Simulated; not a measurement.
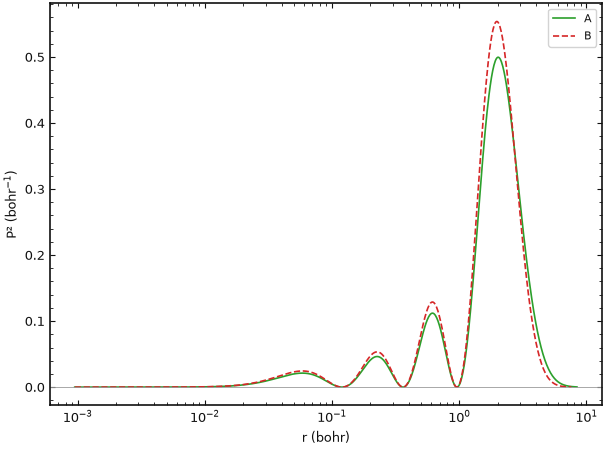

Two charge states of iodine were computed: I in [Kr] 4d10 5s2 5p5 (high spin); I⁺ in [Kr] 4d10 5s2 5p4 (both spins equally filled). The calculation used the in-house radial solver at this level: scalar-relativistic Kohn-Sham, BLYP, spin-polarised, spherical densities, point nucleus.

The plot shows P² of the 5p down orbital in both runs (large components where relativistic).

Which curve belongs to which run?

A is I in [Kr] 4d10 5s2 5p5 (high spin) (⟨r⟩ = 2.50 bohr, eigenvalue −6.62 eV); B is I⁺ in [Kr] 4d10 5s2 5p4 (both spins equally filled) (⟨r⟩ = 2.33 bohr, eigenvalue −15.2 eV). Fewer electrons screen less, so the orbital shrinks.

Run times: two timed runs behind this took 0.29 s of wall time each, on one thread (processor not recorded).
